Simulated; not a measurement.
**3-layer alpha-Al2Se3 ferroelectric layer (AB) in a perpendicular field**

Wanted: the out-of-plane response of the 3-layer alpha-Al2Se3 ferroelectric layer (AB). A positive field points along +c.

Program: an electronic-structure code. Level of theory: plane-wave DFT, PBE-D3(BJ), built-in PAW (set soft_1); PAW set soft_1. Results are calculated unless marked as measured.

**1. The starting structure**

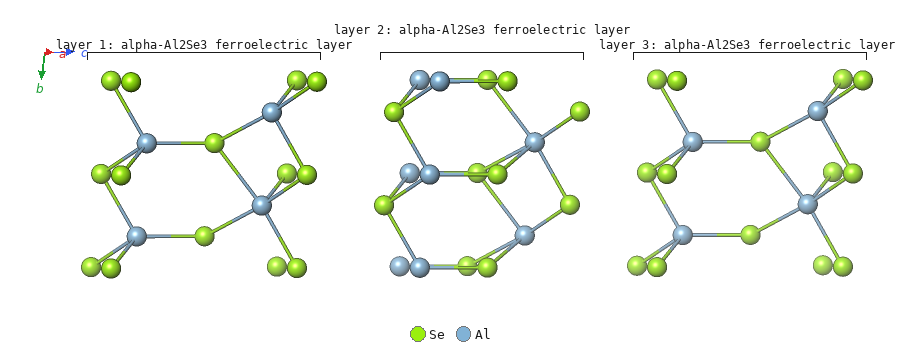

Start, viewed from the side, with the c axis across the page; selenium green, aluminium light blue. 1×2×1 cells are drawn. Bonds to atoms that aren't drawn are left out. Some periodic images of atoms are drawn too.

The cell holds 15 atoms: 9 Se and 6 Al. Its edges and angles: a = 3.790 Å, b = 3.790 Å, c = 83.036 Å, α = 90.0°, β = 90.0°, γ = 120.0°. Regions: layer 1: alpha-Al2Se3 ferroelectric layer, 5 atoms (3 Se and 2 Al); layer 2: alpha-Al2Se3 ferroelectric layer, 5 atoms (3 Se and 2 Al); layer 3: alpha-Al2Se3 ferroelectric layer, 5 atoms (3 Se and 2 Al). Vacuum lies along c.

Coordinates:

```cif
data_structure
_symmetry_space_group_name_H-M 'P 1'
_symmetry_Int_Tables_number 1
_cell_length_a 3.7900
_cell_length_b 3.7900
_cell_length_c 83.0364
_cell_angle_alpha 90.000
_cell_angle_beta 90.000
_cell_angle_gamma 120.000
_cell_volume 1032.95
loop_
_atom_site_label
_atom_site_type_symbol
_atom_site_fract_x
_atom_site_fract_y
_atom_site_fract_z
_atom_site_occupancy
Se1 Se 0.00000 0.00000 0.34322 1
Al2 Al 0.33333 0.66667 0.35852 1
Se3 Se 0.33333 0.66667 0.38754 1
Al4 Al 0.66667 0.33333 0.40780 1
Se5 Se 0.00000 0.00000 0.42285 1
Se6 Se 0.66667 0.33333 0.46019 1
Al7 Al 0.00000 0.00000 0.47548 1
Se8 Se 0.00000 0.00000 0.50450 1
Al9 Al 0.33333 0.66667 0.52476 1
Se10 Se 0.66667 0.33333 0.53981 1
Se11 Se 0.00000 0.00000 0.57715 1
Al12 Al 0.33333 0.66667 0.59244 1
Se13 Se 0.33333 0.66667 0.62147 1
Al14 Al 0.66667 0.33333 0.64172 1
Se15 Se 0.00000 0.00000 0.65678 1
```

**2. Relaxation**

The starting cell is a guess, so the in-plane lattice and the atoms are relaxed first, with the slab cut off from its images along the normal.

File input.yaml:

```yaml
crystal:
  lattice:
    - [3.79, 0.0, 0.0]
    - [-1.895, 3.2822362803, 0.0]
    - [0.0, 0.0, 83.0363553837]
  atoms:
    - { symbol: Se, position: [0.0, 0.0, 0.3432231565] }
    - { symbol: Al, position: [0.3333333333, 0.6666666667, 0.358517504] }
    - { symbol: Se, position: [0.3333333333, 0.6666666667, 0.3875409359] }
    - { symbol: Al, position: [0.6666666667, 0.3333333333, 0.4077987082] }
    - { symbol: Se, position: [0.0, 0.0, 0.4228523554] }
    - { symbol: Se, position: [0.6666666667, 0.3333333333, 0.4601854005] }
    - { symbol: Al, position: [0.0, 0.0, 0.4754797481] }
    - { symbol: Se, position: [0.0, 0.0, 0.5045031799] }
    - { symbol: Al, position: [0.3333333333, 0.6666666667, 0.5247609522] }
    - { symbol: Se, position: [0.6666666667, 0.3333333333, 0.5398145995] }
    - { symbol: Se, position: [0.0, 0.0, 0.5771476446] }
    - { symbol: Al, position: [0.3333333333, 0.6666666667, 0.5924419921] }
    - { symbol: Se, position: [0.3333333333, 0.6666666667, 0.6214654239] }
    - { symbol: Al, position: [0.6666666667, 0.3333333333, 0.6417231963] }
    - { symbol: Se, position: [0.0, 0.0, 0.6567768435] }
  periodic: [true, true, false]
kpoints:
  mp_grid: { grid: [12, 12, 1] }
hamiltonian:
  xc: pbe
  dispersion: d3bj
  pseudopotentials: { kind: paw, paw: { folder: soft_1 } }
scf:
  occupations: { method: fermi_dirac, width: 0.05 }
  convergence: { dr2_threshold: 1.0e-09 }
relax:
  f_tol: 0.004
  max_steps: 90
  cell: {}
output:
  write_potential: true
  write_density: true
  volumetric_format: npy
```

The run is started by

```sh
dft run input.yaml --threads 4 --pin off --max-ram 12288MiB --backend cpu --events-out ev --progress --plain --runs-dir out
```

Numbers of over 12 decimals in the logs are rounded to 6 here.

The log of the run:

```text
Warning: relax.cell: scf.convergence.dr2_threshold = 1e-9 eV is looser than the 1.1550732775e-10 eV advised for a relaxation that steers and ends on the stress (1e-10 eV for each atom of the cell: 15, times the square of relax.cell.stress_2d_tol = 0.05 N/m over 36.0 Å (the atoms' height at the walk's start and 5 Å past either face), 1.387e-2 GPa, over a crystal's default 0.05). What an SCF threshold leaves in a stress goes as its square root, and in the free energy as the threshold itself, and one threshold admits the most on a small cell: [figures from the program's tests cut] Set scf.convergence.dr2_threshold to 1.1550732775e-10 eV or tighter. [rest of the remark cut]
Engine: dft, aarch64-unknown-linux-gnu
Pseudopotentials: kind: paw
Pseudopotential: Se, paw, valence charge 16, recommended cutoff 420 eV (normal), soft_1/Se.paw
Pseudopotential: Al, paw, valence charge 3, recommended cutoff 420 eV (normal), soft_1/Al.paw
Functional definition: PBE
  parameter kappa = 0.804
  parameter beta = 0.066725
  exchange = pbe_x(kappa = kappa, mu = beta*pi^2/3)
  correlation = pbe_c(beta = beta)
Crystal: 15 atoms, lattice volume = 1032.945 Å³
Basis set: ecut = 420 eV, 20257 PW (Γ), exchange–correlation on 54×54×1152 points (8 copies of the dense FFT grid, shifted against one another)
Bands: 98, of which v1, the nominal top of the filled ones, is band 81 counted from 1 (80 counted from 0)
Symmetry: 6 space group operations
Space group: P3m1 (ITA 156), of the structure as read, at distance tolerance 1.0e-4 Å
k-points: 19 of 144 (time reversal used)
Non-local potential: Se, projectors of the file, l = 0: 2, l = 1: 2, l = 2: 3, l = 3: 1
Non-local potential: Al, projectors of the file, l = 0: 2, l = 1: 2, l = 2: 1
PAW form: soft (Blöchl's): semilocal exchange-correlation on the pseudo side does not see the compensation charge
PAW one-centre angular grid: Se, 590 points (default); XC on 64 Gauss nodes
PAW one-centre angular grid: Al, 110 points (default); XC on 64 Gauss nodes
Initial density: superposition of atomic densities (neutral atoms: chi_scale 0, normalization atom)
Initial wavefunctions: pseudopotential atomic-orbital guess
Functional: x = pbe(κ = 0.804, μ = 0.219515), c = pbe(β = 0.066725)
SCF iter   1: F=—  HF=-52464.599270 eV  |F-HF|=—  |Δ(HF+E_count)|=         —  Δρ=1.91e-2  dr2=7.77e0  ethr=3.10e-3  ⟨swp⟩=11.9  Hψ=9680  notcnv=0  defer=21
preconditioner: auto → Resta (q_TF=auto, 2.004 Å⁻¹)  ε∞=2.0  [insulator: Δε(μ)=2.115 eV  Ē_g=9.575 eV  σ=0.050 eV  W_gap=1.00  n_scr=142 (ndim 8)  ℏωp=9.8 eV  f_vac=0.642  D(μ)=0.00/eV (n_scr^D=0)  ε∞_Penn≈2.0  vacuum switching on, ρ_ref=6.6e-3 e/Å³]
SCF iter   2: F=—  HF=-52480.550550 eV  |F-HF|=—  |Δ(HF+E_count)|=    1.60e1  Δρ=4.09e-2  dr2=6.36e3  ethr=3.10e-3  ⟨swp⟩=5.9  Hψ=3297  notcnv=0  defer=176  recentre
preconditioner: auto → LDOS  [metal: Δε(μ)=0.060 eV  Ē_g=8.096 eV  σ=0.050 eV  W_gap=0.29  n_scr=142 (ndim 8)  ℏωp=9.5 eV  f_vac=0.643  D(μ)=4.58/eV (n_scr^D=22)  β→1.0]
SCF iter   3: F=—  HF=-52464.383545 eV  |F-HF|=—  |Δ(HF+E_count)|=    1.62e1  Δρ=1.83e-2  dr2=7.18e0  ethr=3.10e-3  ⟨swp⟩=4.0  Hψ=3346  notcnv=0  defer=70
SCF iter   4: F=—  HF=-52464.102293 eV  |F-HF|=—  |Δ(HF+E_count)|=   2.81e-1  Δρ=1.62e-2  dr2=6.17e0  ethr=3.10e-3  ⟨swp⟩=1.8  Hψ=2247  notcnv=0  defer=73
SCF iter   5: F=—  HF=-52463.805970 eV  |F-HF|=—  |Δ(HF+E_count)|=   2.96e-1  Δρ=1.40e-2  dr2=5.06e0  ethr=3.10e-3  ⟨swp⟩=2.0  Hψ=2325  notcnv=0  defer=131
SCF iter   6: F=—  HF=-52463.109490 eV  |F-HF|=—  |Δ(HF+E_count)|=   6.96e-1  Δρ=6.02e-3  dr2=1.71e0  ethr=3.10e-3  ⟨swp⟩=2.8  Hψ=2461  notcnv=0  defer=158
SCF iter   7: F=—  HF=-52463.046267 eV  |F-HF|=—  |Δ(HF+E_count)|=   6.32e-2  Δρ=2.16e-3  dr2=1.28e0  ethr=1.06e-3  ⟨swp⟩=2.0  Hψ=2621  notcnv=0  defer=185
SCF iter   8: F=—  HF=-52463.014468 eV  |F-HF|=—  |Δ(HF+E_count)|=   3.18e-2  Δρ=8.98e-4  dr2=8.43e-1  ethr=7.88e-4  ⟨swp⟩=2.5  Hψ=2149  notcnv=0  defer=186
SCF iter   9: F=—  HF=-52463.008162 eV  |F-HF|=—  |Δ(HF+E_count)|=   6.31e-3  Δρ=7.15e-4  dr2=8.40e-1  ethr=5.21e-4  ⟨swp⟩=2.6  Hψ=2427  notcnv=0  defer=176
SCF iter  10: F=—  HF=-52466.472110 eV  |F-HF|=—  |Δ(HF+E_count)|=    3.46e0  Δρ=2.44e-2  dr2=1.94e3  ethr=5.18e-4  ⟨swp⟩=5.7  Hψ=4436  notcnv=0  defer=176  recentre
SCF iter  11: F=—  HF=-52463.000228 eV  |F-HF|=—  |Δ(HF+E_count)|=    3.47e0  Δρ=5.79e-4  dr2=7.86e-1  ethr=5.18e-4  ⟨swp⟩=3.9  Hψ=2983  notcnv=0  defer=135
SCF iter  12: F=—  HF=-52462.990027 eV  |F-HF|=—  |Δ(HF+E_count)|=   1.02e-2  Δρ=5.39e-4  dr2=7.29e-1  ethr=4.85e-4  ⟨swp⟩=1.9  Hψ=2308  notcnv=0  defer=134
SCF iter  13: F=—  HF=-52462.979037 eV  |F-HF|=—  |Δ(HF+E_count)|=   1.10e-2  Δρ=4.54e-4  dr2=6.34e-1  ethr=4.50e-4  ⟨swp⟩=1.9  Hψ=2017  notcnv=0  defer=134
SCF iter  14: F=—  HF=-52462.968844 eV  |F-HF|=—  |Δ(HF+E_count)|=   1.02e-2  Δρ=4.30e-4  dr2=5.72e-1  ethr=3.91e-4  ⟨swp⟩=1.9  Hψ=2115  notcnv=0  defer=135
SCF iter  15: F=—  HF=-52462.951668 eV  |F-HF|=—  |Δ(HF+E_count)|=   1.72e-2  Δρ=3.83e-4  dr2=4.57e-1  ethr=3.53e-4  ⟨swp⟩=1.6  Hψ=2111  notcnv=0  defer=148
SCF iter  16: F=—  HF=-52462.938985 eV  |F-HF|=—  |Δ(HF+E_count)|=   1.27e-2  Δρ=3.43e-4  dr2=3.73e-1  ethr=2.82e-4  ⟨swp⟩=2.0  Hψ=2057  notcnv=0  defer=165
SCF iter  17: F=—  HF=-52462.932609 eV  |F-HF|=—  |Δ(HF+E_count)|=   6.38e-3  Δρ=3.17e-4  dr2=3.25e-1  ethr=2.30e-4  ⟨swp⟩=1.9  Hψ=2218  notcnv=0  defer=171
SCF iter  18: F=—  HF=-52462.924824 eV  |F-HF|=—  |Δ(HF+E_count)|=   7.79e-3  Δρ=3.04e-4  dr2=2.57e-1  ethr=2.00e-4  ⟨swp⟩=1.8  Hψ=1914  notcnv=0  defer=171
SCF iter  19: F=—  HF=-52462.913266 eV  |F-HF|=—  |Δ(HF+E_count)|=   1.16e-2  Δρ=3.88e-4  dr2=1.39e-1  ethr=1.59e-4  ⟨swp⟩=2.2  Hψ=2057  notcnv=0  defer=171
SCF iter  20: F=—  HF=-52462.955720 eV  |F-HF|=—  |Δ(HF+E_count)|=   4.25e-2  Δρ=1.88e-3  dr2=7.56e0  ethr=8.61e-5  ⟨swp⟩=3.4  Hψ=2717  notcnv=0  defer=159  recentre
SCF iter  21: F=—  HF=-52462.914207 eV  |F-HF|=—  |Δ(HF+E_count)|=   4.15e-2  Δρ=6.70e-4  dr2=9.75e-1  ethr=8.61e-5  ⟨swp⟩=2.4  Hψ=2195  notcnv=0  defer=150
SCF iter  22: F=—  HF=-52462.906302 eV  |F-HF|=—  |Δ(HF+E_count)|=   7.91e-3  Δρ=9.51e-5  dr2=7.45e-3  ethr=8.61e-5  ⟨swp⟩=1.5  Hψ=2150  notcnv=0  defer=145
SCF iter  23: F=—  HF=-52462.906298 eV  |F-HF|=—  |Δ(HF+E_count)|=   4.45e-6  Δρ=1.36e-4  dr2=3.67e-2  ethr=4.60e-6  ⟨swp⟩=2.7  Hψ=2463  notcnv=0  defer=146
SCF iter  24: F=—  HF=-52462.906125 eV  |F-HF|=—  |Δ(HF+E_count)|=   1.72e-4  Δρ=1.05e-4  dr2=2.32e-2  ethr=4.60e-6  ⟨swp⟩=1.6  Hψ=1855  notcnv=0  defer=146
[...]
relax step   7: F+E_penalty+E_count = -52463.59338752 eV  Δ(F+E_penalty+E_count) = -9.700e-5 eV  max|allowed force component| = 2.299e-3 eV/Å  Δτ_max = 0.0081 Å  P = -0.004 N/m  Ω = 1004.639 Å³  energy of the carried Pulay correction = +8.181e-4 eV  fix = [c, alpha, beta]  reactions: c -0.000 N/m  (10 SCF iters, accepted)
Basis set: ecut = 420 eV, 19741 PW (Γ), exchange–correlation on 50×50×1152 points (8 copies of the dense FFT grid, shifted against one another)
Initial wavefunctions: pseudopotential atomic-orbital guess (no wavefunctions were taken with the density)
iter 1 solved again at ethr=3.30e-7 eV; its pass at ethr=3.10e-3 eV (dr2=5.35e-4 eV) is discarded
SCF iter   1: F=—  HF=-52463.592412 eV  |F-HF|=—  |Δ(HF+E_count)|=         —  Δρ=9.18e-6  dr2=2.10e-7  ethr=3.30e-7  ⟨swp⟩=7.0  Hψ=17058  notcnv=0  defer=2
eigensolver tolerance schedule: the retry pair's looser diagonalisation over-reported the residual by 2551.06 of it (diagonalisation noise at 0.37 of the residual, at the tolerance the schedule requests for it); recorded, not acted on — ethr = c·dr2/N_el stays at c = 1.0e-1
SCF iter   2: F=—  HF=-52463.592607 eV  |F-HF|=—  |Δ(HF+E_count)|=   1.95e-4  Δρ=2.58e-6  dr2=3.97e-7  ethr=1.29e-10  ⟨swp⟩=5.0  Hψ=6000  notcnv=0  defer=2
SCF iter   3: F=—  HF=-52463.592607 eV  |F-HF|=—  |Δ(HF+E_count)|=   7.76e-8  Δρ=3.27e-6  dr2=1.38e-6  ethr=1.29e-10  ⟨swp⟩=3.5  Hψ=3749  notcnv=0  defer=3  recentre
SCF iter   4: F=—  HF=-52463.592607 eV  |F-HF|=—  |Δ(HF+E_count)|=   1.48e-7  Δρ=1.35e-6  dr2=2.30e-7  ethr=1.29e-10  ⟨swp⟩=3.5  Hψ=3563  notcnv=0  defer=3
SCF iter   5: F=—  HF=-52463.592606 eV  |F-HF|=—  |Δ(HF+E_count)|=   2.32e-8  Δρ=6.06e-7  dr2=9.81e-9  ethr=1.29e-10  ⟨swp⟩=2.4  Hψ=2153  notcnv=0  defer=3
SCF iter   6: F=—  HF=-52463.592606 eV  |F-HF|=—  |Δ(HF+E_count)|=  2.47e-10  Δρ=2.21e-7  dr2=1.15e-9  ethr=6.06e-12  ⟨swp⟩=3.0  Hψ=3147  notcnv=0  defer=3
SCF iter   7: F=-52463.592606 eV  HF=-52463.592606 eV  |F-HF|=1.62e-9  |Δ(HF+E_count)|=   2.07e-9  Δρ=8.97e-8  dr2=1.65e-10  ethr=1.00e-12  ⟨swp⟩=18.2  Hψ=13293  notcnv=0
SCF 8 converged in 7 iterations: F = -52463.592606 eV  dr2 = 1.65e-10
relax step   8: F+E_penalty+E_count = -52463.59260648 eV  Δ(F+E_penalty+E_count) = +7.810e-4 eV  max|allowed force component| = 2.272e-3 eV/Å  Δτ_max = 0.0000 Å  P = -0.008 N/m  Ω = 1004.639 Å³  fix = [c, alpha, beta]  reactions: c -0.000 N/m  stress off target by 8.36e-3 N/m on what of the cell is left free  SCF on the basis re-selected at this cell (its energy is not comparable with the rows above)  (7 SCF iters)
basis re-selected at this cell: Δ(F+E_penalty+E_count) = +7.810e-4 eV, ΔP = -0.004 N/m vs the last step (what re-selecting the basis moved, of the pressure what is left beyond the Pulay correction that the steps carried, after the strain that the cell walked since its last selection, with what the two solves' SCF thresholds leave and, on support functions, any second-order correction that the steps lacked; it is no measure of the basis error at this ecutwfc). The dense FFT grid was sized anew with the basis: this SCF ran on 25×25×576 points, the steps before it on 27×27×576, so part of this shift can come from that change (see relax.cell in the input reference). [rest of the remark cut]
WARN: The output density's exchange-correlation potential varies sharply where the density is thin. Do not read a vacuum level from v_tot or v_xc, or from such a field of the output density. On a cell that repeats whose density bears no net charge and no dipole along the vacuum's axis use v_es (v_loc + v_h of the components); under efield.dipole_correction with no amplitude use v_es + v_field, which holds any externa [...]
SCF converged after 7 iterations
Free energy (F): -52463.592606 eV
Harris-Foulkes:  -52463.592606 eV  (|F-HF|=1.62e-9)
Internal energy: -52463.582642 eV  (E = F + TS)
E sigma→0 (E₀):  -52463.587624 eV
Entropy (-TS):   -0.009964 eV (-0.664 meV/atom)
Fermi energy:    -4.697063 eV
--- Per-component energies (eV) ---
  E_band       = -5516.213453
  E_kinetic    = 1143.414894
  E_local      = -2267206.592117  (includes V_loc(G=0)·N_el)
  E_nonlocal   = -3134.704744
  E_hartree    = 1133194.365771
  E_xc         = -997.540852
  E_vxc        = -995.747179  (∫ρ·V_xc dr)
  E_paw        = -21984.926563  (= ΣΔE_a)
  E_vpaw       = -1711.311423  (= ΣTr[D̂ρ^β])
  E_aug_tail   = -0.003297  (compensation charges beyond the density's cutoff)
  E_ewald      = 1106526.964728
  E_disp       = -4.560463  (pairwise vdW)
  E_smearing   = -0.009964  (= −TS)
  E_closure    = -0.000000  (closes the sum)
  Σ components = -52463.592606   (vs F -52463.592606, Δ=0.00e0)
--- Forces (eV/Å), atoms counted from 1 ---
  atom   1  Se     0.00000000     0.00000000     0.00042219
  atom   2  Al    -0.00000000    -0.00000000     0.00017734
  atom   3  Se     0.00000000     0.00000000    -0.00111202
  atom   4  Al     0.00000000     0.00000000     0.00227263
  atom   5  Se    -0.00000000    -0.00000000    -0.00149583
  atom   6  Se     0.00000000     0.00000000    -0.00069181
  atom   7  Al    -0.00000000    -0.00000000     0.00026606
  atom   8  Se     0.00000000     0.00000000     0.00018026
  atom   9  Al     0.00000000     0.00000000    -0.00047778
  atom  10  Se    -0.00000000    -0.00000000     0.00005165
  atom  11  Se     0.00000000     0.00000000    -0.00136963
  atom  12  Al    -0.00000000    -0.00000000     0.00017485
  atom  13  Se     0.00000000     0.00000000     0.00110172
  atom  14  Al     0.00000000     0.00000000    -0.00016549
  atom  15  Se    -0.00000000    -0.00000000     0.00067000
  max |Σ_I F_I| component: 4.12e-6 eV/Å
--- 2D stress c σ (N/m, compression-positive) ---
       -0.008358       0.000000      -0.000000
        0.000000      -0.008358      -0.000000
       -0.000000      -0.000000      -0.000000
  P = ½ c Tr σ = -0.0084 N/m
--- Band table (eV; the first three rows and the last of 19) ---
  k-point 0: bands = [... 77 lower, -5.2342, -5.2342, -4.7835, -4.7835, -4.4591, -3.5561, -3.0384, -2.7354, ... 13 higher]
  k-point 1: bands = [... 77 lower, -5.5580, -5.4288, -5.1285, -4.7404, -4.0421, -3.1265, -2.7112, -2.3521, ... 13 higher]
  k-point 2: bands = [... 77 lower, -5.8007, -5.6331, -5.5689, -4.7663, -3.5895, -2.9072, -2.6271, -2.3995, ... 13 higher]
  k-point 18: bands = [... 77 lower, -6.9279, -6.7334, -6.1226, -5.1928, -4.2259, -3.4419, -3.1078, -2.5108, ... 13 higher]
  the weakly bound empty levels are not read free of the cell's end (no_gap_told)
--- Relaxed structure (7 steps of the walk, 7 accepted, 1 SCFs on fresh bases) ---
  F+E_penalty+E_count = -52463.59260648 eV   max|allowed force component| = 2.272e-3 eV/Å   (the final SCF, on the basis selected at the relaxed cell)
  cell:  # Å, volume = 1004.6390 Å³
    - [3.737710, -1.9351342474751213e-18, 0]
    - [-1.868855, 3.236951, 0]
    - [0, 0, 83.0363553837]
  atoms:
    - { symbol: Se, position: [-4.7141200895346154e-18, -1.9737298213655542e-17, 0.349399] }
    - { symbol: Al, position: [0.333333, 0.666667, 0.363039] }
    - { symbol: Se, position: [0.333333, 0.666667, 0.390970] }
    - { symbol: Al, position: [0.666667, 0.333333, 0.409634] }
    - { symbol: Se, position: [-1.549678345430705e-17, -1.973729821365554e-17, 0.424596] }
    - { symbol: Se, position: [0.666667, 0.333333, 0.463080] }
    - { symbol: Al, position: [-1.6933023666358412e-17, -1.973729821365554e-17, 0.476633] }
    - { symbol: Se, position: [-1.94793164464247e-17, -1.973729821365554e-17, 0.504609] }
    - { symbol: Al, position: [0.333333, 0.666667, 0.523215] }
    - { symbol: Se, position: [0.666667, 0.333333, 0.538191] }
    - { symbol: Se, position: [-2.2485361658889364e-17, -1.973729821365554e-17, 0.576018] }
    - { symbol: Al, position: [0.333333, 0.666667, 0.589582] }
    - { symbol: Se, position: [0.333333, 0.666667, 0.617573] }
    - { symbol: Al, position: [0.666667, 0.333333, 0.636309] }
    - { symbol: Se, position: [-3.2856191814211224e-17, -1.973729821365554e-17, 0.651384] }
```

It took 13 min on 4 threads of Arm Neoverse V1, shared host; peak memory 3 GiB; 50 min of CPU time.

Step by step:

| step | energy less that of the first step (eV) | largest force component (eV/Å) | volume (Å³) |
| --- | --- | --- | --- |
| 1 | 0.0000 | 1.2495 | 1032.95 |
| 2 | -0.6202 | 0.3495 | 1016.44 |
| 3 | -0.6756 | 0.1852 | 1001.20 |
| 4 | -0.6860 | 0.0375 | 1002.29 |
| 5 | -0.6872 | 0.0319 | 1003.99 |
| 6 | -0.6873 | 0.0106 | 1004.73 |
| 7 | -0.6874 | 0.0023 | 1004.64 |
| 8* | -0.6866 | 0.0023 | 1004.64 |

Relaxation steps marked * repeat the geometry before them on a plane-wave basis chosen anew for their cell, so energy and pressure can jump there.

The run keeps the 6 symmetry operations that it works with, so distortions that break them were not tested.

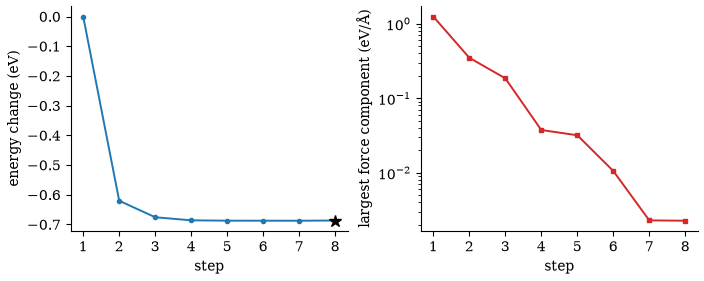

Energy and largest force along the relaxation. Stars mark steps on a basis chosen anew.

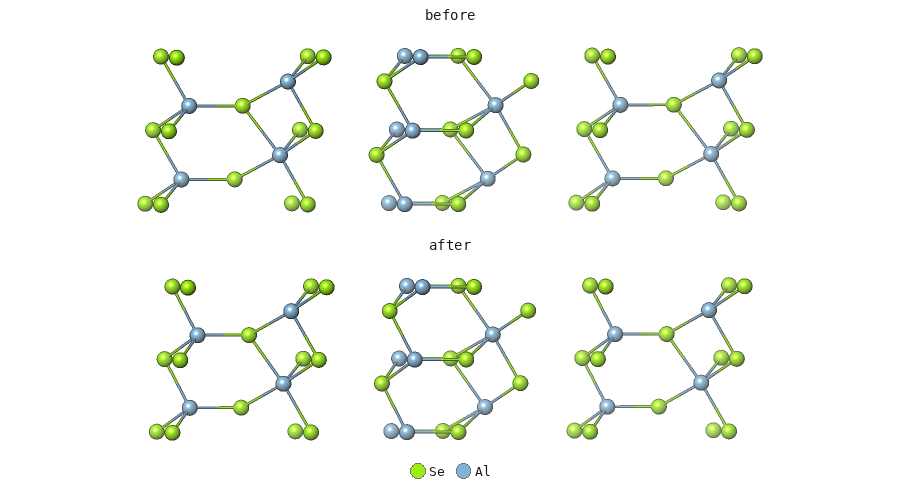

The structure before and after the relaxation, drawn at the same scale. Bonds to atoms that aren't drawn are left out.

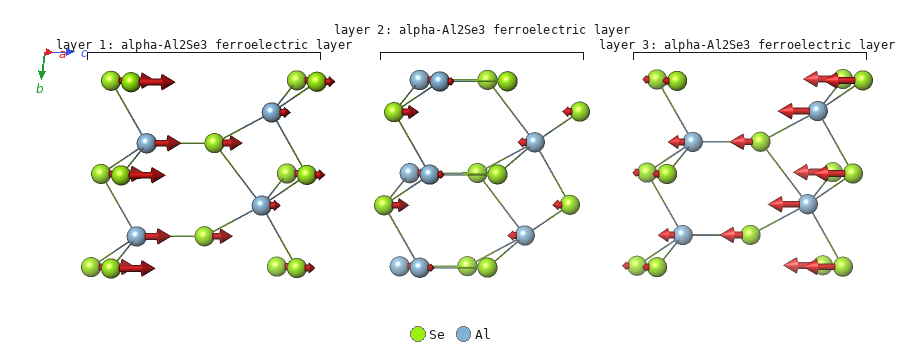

Displacements in the relaxation, exaggerated, measured against the changing cell; the longest in the cell stands for 0.51 Å. Bonds to atoms that aren't drawn are left out. 1×2×1 cells are drawn. Some periodic images of atoms are drawn too.

| cell as run | before | after | change |
| --- | --- | --- | --- |
| a (Å) | 3.790 | 3.738 | -1.4 % |
| b (Å) | 3.790 | 3.738 | -1.4 % |

The atoms that moved most (Å, along periodic axes as changes of fractional coordinates times the final cell, across vacuum about the mean position):

| atom | dx | dy | dz | length |
| --- | --- | --- | --- | --- |
| Se1 | 0.000 | 0.000 | 0.513 | 0.513 |
| Al14 | 0.000 | 0.000 | -0.450 | 0.450 |
| Se15 | 0.000 | 0.000 | -0.448 | 0.448 |
| Al2 | 0.000 | 0.000 | 0.375 | 0.375 |
| Se13 | 0.000 | 0.000 | -0.323 | 0.323 |
| Se3 | 0.000 | 0.000 | 0.285 | 0.285 |
| Se6 | 0.000 | 0.000 | 0.240 | 0.240 |
| Al12 | 0.000 | 0.000 | -0.237 | 0.237 |

This step gave:

```yaml
energy_at_zero_smearing: -52463.5876 eV
```

The lattice constant a goes from 3.790 to 3.738 Å.

[end of part 1 of 2]

[Logs are printed without paths, hosts, clocks, repeated set-up lines and the standing remarks that a program may print on its own settings, such as how far it seeks lower states.]

[Hosts, paths, dates, database ids (printed as entryN), source tags and the programs' standing remarks are cut or masked in the printed files.]

[Maps of the electrostatic potential energy from the program leave out the sawtooth potential of an applied field or a dipole correction, so their vacuum need not be flat; planar profiles and work functions include it.]
